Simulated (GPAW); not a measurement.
# Deformation density of BaBiO₃

BaBiO₃ in the cubic space group Pm3̄m, with a = 4.421 Å. The map shows the electron density less that of free, spherical, neutral atoms set at the same places, in a plane through a Bi atom and its nearest O neighbour. It comes from a PBE density from GPAW (a 550 eV cutoff and 4 × 4 × 4 k-points). The geometry is the one relaxed with PBE. Red marks more electrons than in the free atoms, blue fewer; grey discs hide the 0.65 Å about each nucleus in or near the plane.

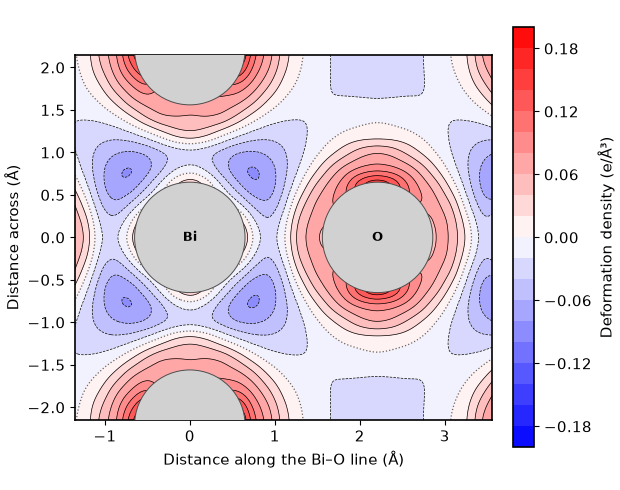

Bi and O are 2.21 Å apart. Halfway between them the deformation density is −0.006 e/Å³. A shell of extra density surrounds O, while Bi is ringed by a deficit. Counted over the region closer to an atom than to any other, the charges are O −0.26 e, Ba +0.20 e and Bi +0.56 e (positive where electrons were lost). In the whole cell, more than half an ångström from the nuclei, the deformation density runs from −0.101 to 0.212 e/Å³. The structure is taken as given: this run doesn't tell whether it is the form that the compound takes at room conditions.

Unless a measurement is named, the values are calculated.

The run (GPAW, SCF and density, PBE, BaBiO3, 5 atoms, k-mesh 4×4×4, cutoff 550 eV) took 6.5 s on 4 MPI ranks of Arm Neoverse V2, shared host.
